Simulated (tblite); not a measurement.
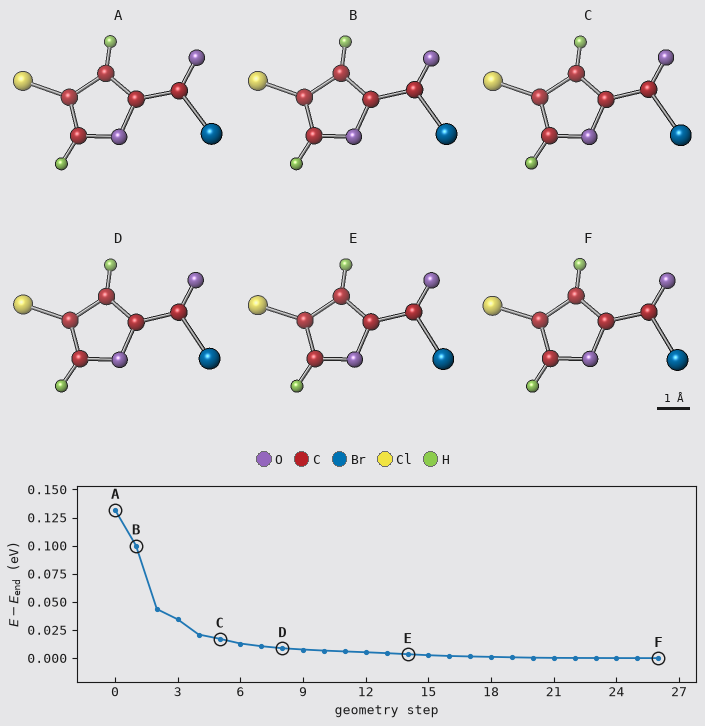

Frames of a relaxation of C5H2BrClO2, marked on the history of the run. Style: ball-and-stick. Shown at a tilt.

The calculation used tblite, GFN2-xTB geometry optimisation, gas phase. 

Q: Describe the path.

A: The energy falls by 0.132 eV in 26 geometry steps. The Br atom moves most after the best rigid fit: 0.17 Å. By element the largest moves are Br 0.17 Å, Cl 0.07 Å, C 0.06 Å, O 0.04 Å, H 0.04 Å. Some distances before and after: Br–C 1.902 → 1.961 Å, C–O 1.224 → 1.187 Å, C–O 1.360 → 1.326 Å, C–O 1.365 → 1.348 Å. Among the angles between lasting bonds that change: Br–C–C 118.3° → 111.5°, O–C–C 124.9° → 128.7°, C–C–H 134.7° → 131.3°. From step 0 to 1: a C atom moves most (0.04 Å), energy −0.032 eV. From step 1 to 5: the Br atom moves most (0.04 Å), energy −0.083 eV. From step 5 to 8: the Br atom moves most (0.04 Å), energy −0.008 eV. From step 8 to 14: the Br atom moves most (0.04 Å), energy −0.005 eV. From step 14 to 26: the Br atom moves most (0.04 Å), energy −0.003 eV.

```json
{"step": "0", "E − E(0), eV": "0.0000"}
{"step": "1", "E − E(0), eV": "-0.0317"}
{"step": "2", "E − E(0), eV": "-0.0882"}
{"step": "3", "E − E(0), eV": "-0.0974"}
{"step": "4", "E − E(0), eV": "-0.1109"}
{"step": "5", "E − E(0), eV": "-0.1146"}
{"step": "6", "E − E(0), eV": "-0.1189"}
{"step": "7", "E − E(0), eV": "-0.1213"}
{"step": "8", "E − E(0), eV": "-0.1231"}
{"step": "9", "E − E(0), eV": "-0.1242"}
{"step": "10", "E − E(0), eV": "-0.1252"}
{"step": "11", "E − E(0), eV": "-0.1259"}
{"step": "12", "E − E(0), eV": "-0.1266"}
{"step": "13", "E − E(0), eV": "-0.1274"}
{"step": "14", "E − E(0), eV": "-0.1284"}
{"step": "15", "E − E(0), eV": "-0.1293"}
{"step": "16", "E − E(0), eV": "-0.1300"}
{"step": "17", "E − E(0), eV": "-0.1304"}
{"step": "18", "E − E(0), eV": "-0.1307"}
{"step": "19", "E − E(0), eV": "-0.1311"}
{"step": "20", "E − E(0), eV": "-0.1315"}
{"step": "21", "E − E(0), eV": "-0.1316"}
{"step": "22", "E − E(0), eV": "-0.1317"}
{"step": "23", "E − E(0), eV": "-0.1318"}
{"step": "24", "E − E(0), eV": "-0.1318"}
{"step": "25", "E − E(0), eV": "-0.1318"}
{"step": "26", "E − E(0), eV": "-0.1318"}
```
